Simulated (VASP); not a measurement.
## GW-BSE spectrum of GaN

What does the electron-hole attraction do to the spectrum of GaN? The cell is of the zinc-blende type, one of the forms listed for this formula. The start is a computed cell from the Materials Project.

Method: PBE; plane waves and PAW (Ga_d_GW, N_GW), in the first sound run; inputs show where later runs differ, in VASP 6.6.1.

## 1. Set-up

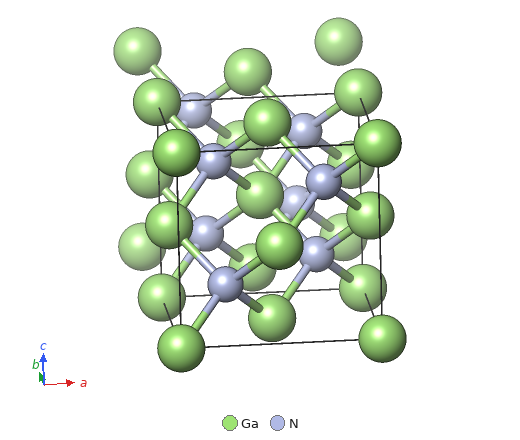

The cell as given, slightly off an axis (gallium green, nitrogen light blue). 1×2×1 cells are drawn. This picture shows the conventional cell, with its axes. Bonds to atoms that aren't drawn are left out. Some periodic images of atoms are drawn too.

Coordinates:

```xyz
2
Lattice="0.0000 2.2535 2.2535 2.2535 0.0000 2.2535 2.2535 2.2535 0.0000" Properties=species:S:1:pos:R:3 pbc="T T T"
Ga    0.0000    0.0000    0.0000
N     3.3803    3.3803    3.3803
```

## 2. Ground state

The orbitals come from a self-consistent PBE run with a tight EDIFF and a narrow smearing. KPOINTS_OPT adds the bands along a path, which shows whether the mesh holds the band edges.

Contents of INCAR:

```
SYSTEM = GaN
PREC = Accurate
ENCUT = 450
EDIFF = 1E-08
NELM = 100
ISMEAR = 0
SIGMA = 0.01
LREAL = .FALSE.
ALGO = Normal
GGA = PE
NBANDS = 15
LORBIT = 11
LWAVE = .TRUE.
LCHARG = .FALSE.
KPAR = 8
```

Contents of POSCAR:

```
GaN
1.0
    0.0000000000      2.2535006075      2.2535006075
    2.2535006075      0.0000000000      2.2535006075
    2.2535006075      2.2535006075      0.0000000000
Ga N
1 1
Direct
    0.0000000000      0.0000000000      0.0000000000
    0.7500000000      0.7500000000      0.7500000000
```

Contents of KPOINTS:

```
Automatic mesh
0
Gamma
8 8 8
0 0 0
```

Contents of KPOINTS_OPT:

```
Line mode
12
Line-mode
Reciprocal
  0.00000000   0.00000000   0.00000000 GAMMA
  0.50000000   0.00000000   0.50000000 X

  0.50000000   0.00000000   0.50000000 X
  0.50000000   0.25000000   0.75000000 W

  0.50000000   0.25000000   0.75000000 W
  0.37500000   0.37500000   0.75000000 K

  0.37500000   0.37500000   0.75000000 K
  0.00000000   0.00000000   0.00000000 GAMMA

  0.00000000   0.00000000   0.00000000 GAMMA
  0.50000000   0.50000000   0.50000000 L

  0.50000000   0.50000000   0.50000000 L
  0.62500000   0.25000000   0.62500000 U

  0.62500000   0.25000000   0.62500000 U
  0.50000000   0.25000000   0.75000000 W

  0.50000000   0.25000000   0.75000000 W
  0.50000000   0.50000000   0.50000000 L

  0.50000000   0.50000000   0.50000000 L
  0.37500000   0.37500000   0.75000000 K

  0.62500000   0.25000000   0.62500000 U
  0.50000000   0.00000000   0.50000000 X
```

PAW data sets: Ga_d_GW and N_GW (PBE family, release 64).

Started as:

```sh
$ mpirun -np 8 vasp_std
```

The program printed:

```text
[banner, memory and clock lines left out]
running    8 mpi-ranks, on    1 nodes
 distrk:  each k-point on    1 cores,    8 groups
 distr:  one band on    1 cores,    1 groups

 POSCAR found type information on POSCAR GaN
 POSCAR found :  2 types and       2 ions
|                                                                             |
|           W    W    AA    RRRRR   N    N  II  N    N   GGGG   !!!           |
|           W    W   A  A   R    R  NN   N  II  NN   N  G    G  !!!           |
|           W    W  A    A  R    R  N N  N  II  N N  N  G       !!!           |
|           W WW W  AAAAAA  RRRRR   N  N N  II  N  N N  G  GGG   !            |
|           WW  WW  A    A  R   R   N   NN  II  N   NN  G    G                |
|           W    W  A    A  R    R  N    N  II  N    N   GGGG   !!!           |
|                                                                             |
|     For optimal performance we recommend to set                             |
|       NCORE = 2 up to number-of-cores-per-socket                            |
|     NCORE specifies how many cores store one orbital (NPAR=cpu/NCORE).      |
|     This setting can greatly improve the performance of VASP for DFT.       |
|     The default, NCORE=1 might be grossly inefficient on modern             |
|     multi-core architectures or massively parallel machines. Do your        |
|     Unfortunately you need to use the default for GW and RPA                |
|     calculations (for HF NCORE is supported but not extensively tested      |
|     yet).                                                                   |
|                                                                             |

 LDA part: xc-table for (Slater+PW92), standard interpolation
 POSCAR, INCAR and KPOINTS ok, starting setup
 FFT: planning ... GRIDC
 FFT: planning ... GRID_SOFT
 FFT: planning ... GRID
 WAVECAR not read
 entering main loop
       N       E                     dE             d eps       ncg     rms          rms(c)
DAV:   1     0.118395189681E+03    0.11840E+03   -0.10498E+04   965   0.176E+03
DAV:   2    -0.578419638007E+01   -0.12418E+03   -0.11832E+03   933   0.366E+02
DAV:   3    -0.139923376614E+02   -0.82081E+01   -0.81555E+01  1164   0.106E+02
DAV:   4    -0.141285688508E+02   -0.13623E+00   -0.13620E+00   962   0.150E+01
DAV:   5    -0.141322459823E+02   -0.36771E-02   -0.36771E-02  1263   0.245E+00    0.111E+01
DAV:   6    -0.121370386430E+02    0.19952E+01   -0.53185E+00  1333   0.485E+01    0.517E+00
DAV:   7    -0.121349834386E+02    0.20552E-02   -0.28990E-01  1073   0.907E+00    0.321E+00
DAV:   8    -0.121303780721E+02    0.46054E-02   -0.50960E-02  1010   0.354E+00    0.388E-01
DAV:   9    -0.121286587066E+02    0.17194E-02   -0.66500E-03  1374   0.230E+00    0.733E-02
DAV:  10    -0.121288916228E+02   -0.23292E-03   -0.71237E-04  1077   0.527E-01    0.235E-02
DAV:  11    -0.121288769635E+02    0.14659E-04   -0.73970E-05  1418   0.204E-01    0.721E-03
DAV:  12    -0.121288785794E+02   -0.16160E-05   -0.76748E-06  1017   0.336E-02    0.315E-03
DAV:  13    -0.121288784092E+02    0.17026E-06   -0.55015E-07  1313   0.100E-02    0.372E-04
DAV:  14    -0.121288784140E+02   -0.48149E-08   -0.19860E-08   904   0.213E-03
   1 F= -.12128878E+02 E0= -.12128878E+02  d E =-.560737E-61
 Start KPOINTS_OPT (optional k-point list driver)
k-point batch [1-29\120]
       N       E                     dE             ncg
DAV:   1     0.149318952600E+04   -0.15825E+05      933
DAV:   2    -0.229497063414E+04   -0.37882E+04     1031
DAV:   3    -0.254537319906E+04   -0.25040E+03     1031
DAV:   4    -0.254992424434E+04   -0.45510E+01     1102
DAV:   5    -0.255004765848E+04   -0.12341E+00     1116
DAV:   6    -0.255005433042E+04   -0.66719E-02     1252
DAV:   7    -0.255005452877E+04   -0.19835E-03     1184
DAV:   8    -0.255005453637E+04   -0.75985E-05     1267
DAV:   9    -0.255005453651E+04   -0.14072E-06      938
DAV:  10    -0.255005453652E+04   -0.11439E-07      801
DAV:  11    -0.255005453653E+04   -0.25070E-08      806
[...]
k-point batch [117-120\120]
       N       E                     dE             ncg
DAV:   1     0.179047543670E+05   -0.30319E+04      144
DAV:   2     0.174599006021E+05   -0.44485E+03      141
DAV:   3     0.174380389965E+05   -0.21862E+02      169
DAV:   4     0.174376860031E+05   -0.35299E+00      141
DAV:   5     0.174376726627E+05   -0.13340E-01      170
DAV:   6     0.174376721461E+05   -0.51655E-03      157
DAV:   7     0.174376721391E+05   -0.70118E-05      177
DAV:   8     0.174376721387E+05   -0.42876E-06      164
DAV:   9     0.174376721387E+05   -0.12114E-08      138
 writing wavefunctions
```

Elapsed: 2.8 s, on 8 MPI ranks of Intel Xeon 6975P-C (Granite Rapids), shared host; peak memory 1.1 GiB; 17 s of CPU time.

The logs omit lines about the potential files and the build; timing stands in the text.

From OUTCAR (step 2):

```text
ion  position               nearest neighbor table
   1  0.000  0.000  0.000-   2 1.95   2 1.95   2 1.95   2 1.95
   2  0.750  0.750  0.750-   1 1.95   1 1.95   1 1.95   1 1.95

  LATTYP: Found a face centered cubic cell.
 ALAT       =     4.5070012150

 Subroutine GETGRP returns: Found 24 space group operations
 (whereof 24 operations were pure point group operations)

The static configuration has the point symmetry T_d .

 Found     29 irreducible k-points:

   k-points           NKPTS =     29   k-points in BZ     NKDIM =     29   number of bands    NBANDS=     15

   dimension x,y,z NGX =    24 NGY =   24 NGZ =   24
   dimension x,y,z NGXF=    48 NGYF=   48 NGZF=   48

   ENCUT  =  450.0 eV  33.07 Ry    5.75 a.u.   5.51  5.51  5.51*2*pi/ulx,y,z

   NELECT =      18.0000    total number of electrons

 k-points in reciprocal lattice and weights: Automatic mesh
   0.00000000  0.00000000  0.00000000       0.002
   0.12500000  0.00000000  0.00000000       0.016
   0.25000000  0.00000000  0.00000000       0.016
   0.37500000  0.00000000  0.00000000       0.016
   0.50000000  0.00000000  0.00000000       0.008
   0.12500000  0.12500000  0.00000000       0.012
   0.25000000  0.12500000  0.00000000       0.047
   0.37500000  0.12500000  0.00000000       0.047
   0.50000000  0.12500000  0.00000000       0.047
[...]
-0.37500000  0.50000000  0.12500000       0.023
  -0.25000000  0.50000000  0.25000000       0.012

 average (electrostatic) potential at core
       1 -63.7271       2 -61.4174

 E-fermi :   5.2077

 k-point     1 :       0.0000    0.0000    0.0000
  band No.  band energies     occupation
    ...
      5      -8.0767      2.00000
      6      -8.0767      2.00000
      7       5.0933      2.00000
      8       5.0933      2.00000
      9       5.0933      2.00000
     10       6.8177      0.00000
     11      15.3893      0.00000
     12      15.3893      0.00000
     13      15.3893      0.00000
     14      22.7144      0.00000
    ...

 k-point     2 :       0.1250    0.0000    0.0000
  band No.  band energies     occupation
    ...
      5      -8.0784      2.00000
      6      -8.0784      2.00000
      7       3.5667      2.00000
      8       4.9327      2.00000
      9       4.9327      2.00000
     10       7.9688      0.00000
     11      14.6875      0.00000
     12      15.6262      0.00000
     13      15.6262      0.00000
     14      22.2649      0.00000
    ...

 k-point     3 :       0.2500    0.0000    0.0000
  band No.  band energies     occupation
    ...
      5      -8.0719      2.00000
      6      -8.0211      2.00000
      7       1.2371      2.00000
      8       4.5746      2.00000
      9       4.5746      2.00000
     10       9.1568      0.00000
     11      13.8748      0.00000
     12      15.8451      0.00000
     13      15.8451      0.00000
     14      21.0935      0.00000
    ...

  Total        0.4984504      0.4984504      0.4984504      0.0000000      0.0000000      0.0000000
  in kB       34.8922942     34.8922942     34.8922942      0.0000000      0.0000000      0.0000000
  external PRESSURE =      34.8922942 kB  Pullay stress =       0.0000000 kB

  energy-cutoff  :      450.00
  volume of cell :       22.89
      direct lattice vectors                 reciprocal lattice vectors
     0.000000000  2.253500607  2.253500607    -0.221877020  0.221877020  0.221877020
     2.253500607  0.000000000  2.253500607     0.221877020 -0.221877020  0.221877020
     2.253500607  2.253500607  0.000000000     0.221877020  0.221877020 -0.221877020

 POSITION                                       TOTAL-FORCE (eV/Angst)
 -----------------------------------------------------------------------------------
      0.00000      0.00000      0.00000         0.000000      0.000000      0.000000
      3.38025      3.38025      3.38025        -0.000000     -0.000000     -0.000000
 -----------------------------------------------------------------------------------
    total drift:                               -0.000016     -0.000016     -0.000016

  FREE ENERGIE OF THE ION-ELECTRON SYSTEM (eV)
  ---------------------------------------------------
  free  energy   TOTEN  =       -12.1288784140 eV

  energy  without entropy=      -12.1288784140  energy(sigma->0) =      -12.12887841

 total charge
# of ion       s       p       d       tot
------------------------------------------
    1        0.782   0.898  10.127  11.807
    2        1.201   2.452   0.000   3.652
--------------------------------------------------
tot          1.982   3.350  10.127  15.459

[... 3 further parts left out ...]
```

This step gave:

- free energy (TOTEN): -12.13 eV
- Fermi energy: 5.208 eV
- pressure: 3.489 GPa
- least gap on mesh and path: 1.724 eV
- least direct gap on mesh and path: 1.724 eV

The highest empty bands on the path are converged less tightly, to about 0.1 eV. The electronic bands at the labelled points (eV, zero at the valence-band top; v1 is the highest filled band, c1 the lowest empty one):

```csv
point,v3,v2,v1,c1,c2
Γ,0.00,0.00,0.00,1.72,10.30
X,-6.12,-2.70,-2.70,3.35,6.66
W,-5.69,-3.69,-3.64,6.22,8.39
K,-5.86,-4.25,-2.17,4.99,7.86
Γ,0.00,0.00,0.00,1.72,10.30
L,-7.04,-0.97,-0.97,4.64,8.73
U,-5.86,-4.25,-2.17,4.99,7.86
W,-5.69,-3.69,-3.64,6.22,8.39
L,-7.04,-0.97,-0.97,4.64,8.73
K,-5.86,-4.25,-2.17,4.99,7.86
jump to U,-5.86,-4.25,-2.17,4.99,7.86
X,-6.12,-2.70,-2.70,3.35,6.66
```

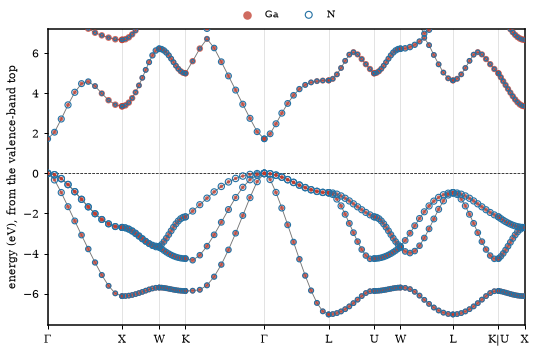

Electronic bands along the path; dots are coloured as in the legend, and their area grows with the weight.

The cell has a gap of 1.72 eV on mesh and path and a pressure of +3.5 GPa, which holds the misfit of the given cell and coordinates with this functional, and any error of cutoff, mesh and data sets. Spin-orbit coupling is left out, which can shift or reorder these edges.

## 3. Empty bands

The next step needs empty bands that the ground-state run didn't converge, so the Hamiltonian is diagonalised exactly for NBANDS bands, in a single step. LOPTICS writes the k-derivatives of the orbitals (WAVEDER), which give the long-wavelength limit of the screening.

Contents of INCAR:

```
SYSTEM = GaN
PREC = Accurate
ENCUT = 450
ISMEAR = 0
SIGMA = 0.01
LREAL = .FALSE.
GGA = PE
NBANDS = 56
ALGO = Exact
NELM = 1
LWAVE = .TRUE.
LCHARG = .FALSE.
LOPTICS = .TRUE.
NEDOS = 1000
CSHIFT = 0.1
```

POSCAR is that of step 2.

KPOINTS is that of step 2.

Started as:

```sh
$ mpirun -np 8 vasp_std
```

The program printed:

```text
[banner, memory and clock lines left out]
running    8 mpi-ranks, on    1 nodes
 distrk:  each k-point on    8 cores,    1 groups
 distr:  one band on    1 cores,    8 groups

 POSCAR found type information on POSCAR GaN
 POSCAR found :  2 types and       2 ions
 [... a notice as in an earlier step ...]

 LDA part: xc-table for (Slater+PW92), standard interpolation
 found WAVECAR, reading the header
  number of bands has changed, file:    15 present:    56
  trying to continue reading WAVECAR, but it might fail
 POSCAR, INCAR and KPOINTS ok, starting setup
 FFT: planning ... GRIDC
 FFT: planning ... GRID_SOFT
 FFT: planning ... GRID
 reading WAVECAR
 random initialization beyond band           15
 the WAVECAR file was read successfully
 initial charge from wavefunction
 entering main loop
       N       E                     dE             d eps       ncg     rms          rms(c)
DIA:   1    -0.121288784331E+02   -0.12129E+02    0.00000E+00     0   0.000E+00
   1 F= -.12128878E+02 E0= -.12128878E+02  d E =-.110166E-19
 writing wavefunctions
 optical routines
 imaginary and real dielectric function
 recalculating local potential from charge density
 direction            1
 direction            2
 direction            3
```

Run time: 2.6 s. Hardware: 8 MPI ranks; peak memory 1 GiB.

Parts of OUTCAR (step 3):

```text
The static configuration has the point symmetry T_d .

 Found     29 irreducible k-points:

   k-points           NKPTS =     29   k-points in BZ     NKDIM =     29   number of bands    NBANDS=     56

   NELECT =      18.0000    total number of electrons

 E-fermi :   5.1531

 k-point     1 :       0.0000    0.0000    0.0000
  band No.  band energies     occupation
    ...
      5      -8.0768      2.00000
      6      -8.0768      2.00000
      7       5.0934      2.00000
      8       5.0934      2.00000
      9       5.0934      2.00000
     10       6.8177      0.00000
     11      15.3893      0.00000
     12      15.3893      0.00000
     13      15.3893      0.00000
     14      22.7144      0.00000
    ...

 k-point     3 :       0.2500    0.0000    0.0000
  band No.  band energies     occupation
    ...
      5      -8.0720      2.00000
      6      -8.0211      2.00000
      7       1.2371      2.00000
      8       4.5747      2.00000
      9       4.5747      2.00000
     10       9.1568      0.00000
     11      13.8748      0.00000
     12      15.8451      0.00000
     13      15.8451      0.00000
     14      21.0935      0.00000
    ...

  Total        0.4984995      0.4984995      0.4984995      0.0000000      0.0000000      0.0000000
  in kB       34.8957311     34.8957311     34.8957311      0.0000000      0.0000000      0.0000000
  external PRESSURE =      34.8957311 kB  Pullay stress =       0.0000000 kB

 POSITION                                       TOTAL-FORCE (eV/Angst)
 -----------------------------------------------------------------------------------
      0.00000      0.00000      0.00000         0.000000     -0.000000      0.000000
      3.38025      3.38025      3.38025        -0.000000      0.000000     -0.000000
 -----------------------------------------------------------------------------------
    total drift:                               -0.000016     -0.000016     -0.000016

  FREE ENERGIE OF THE ION-ELECTRON SYSTEM (eV)
  ---------------------------------------------------
  free  energy   TOTEN  =       -12.1288784331 eV

  energy  without entropy=      -12.1288784331  energy(sigma->0) =      -12.12887843

 plasma frequency squared (from intraband transitions) (eV^2)
  --------------------------------------------------------------------------------------
       0.000       0.000       0.000
       0.000       0.000       0.000
      -0.000      -0.000       0.000

[... 9 parts as in an earlier step ...]

[... 3 further parts left out ...]
```

WAVECAR now holds 56 bands for 18 electrons. Its independent-particle dielectric tensor has xx, yy, zz = 6.3, 6.3, 6.3 on this mesh, which isn't tested for convergence in mesh or bands and lacks local fields.

(Continued in part 2 of 4.)

[Lines on the potential files, build, host, timing and source positions are cut from VASP's logs without a mark.]

[Logs are printed without paths, hosts, clocks, repeated set-up lines and the standing remarks that a program may print on its own settings, such as how far it seeks lower states.]

[Hosts, paths, dates, database ids (printed as entryN), source tags and the programs' standing remarks are cut or masked in the printed files.]

[Pressures printed for these runs are not shown converged in the cutoff: they can be off by several GPa and have the wrong sign.]

[In band tables of VASP the shares of atoms and orbitals are scaled to a sum of 1 inside the atoms' spheres.]
